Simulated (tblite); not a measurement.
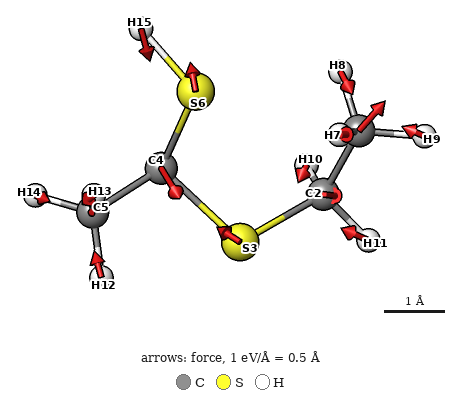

Starting geometry of C$_{4}$H$_{9}$S$_{2}$ (multiplicity 2) with the computed forces as red arrows. Style: ball-and-stick. Shown at a tilt.

The calculation used GFN2-xTB geometry optimisation, gas phase (tblite). 

**Is this structure relaxed? If not, where do the atoms go?**

It isn't relaxed: the largest force vector, on a C atom, is 2.14 eV/Å. The final displacements follow the starting forces only in part (cosine between the two patterns 0.36). The largest move after the best rigid fit is that of an H atom, 1.43 Å. By element the largest moves are H 1.43 Å, S 0.68 Å, C 0.35 Å. Some distances before and after: C–S 1.829 → 1.732 Å, H–S 1.406 → 1.334 Å, C–S 1.819 → 1.766 Å, C–C 1.534 → 1.491 Å. Among the angles between lasting bonds that change: C–S–H 109.9° → 94.8°, S–C–C 104.1° → 116.7°, S–C–S 106.6° → 118.2°. Among other motions, groups turn about C–C by about 45°, C–S by about 30°. The energy falls by 24.6 kcal/mol in 117 geometry steps.

The GFN2-xTB geometry optimisation behind this (15 atoms in its input) needed 0.76 s of wall time on one thread of Arm Neoverse V1, with a peak memory of 0.18 GiB. The host was shared with other jobs, which can slow a run.
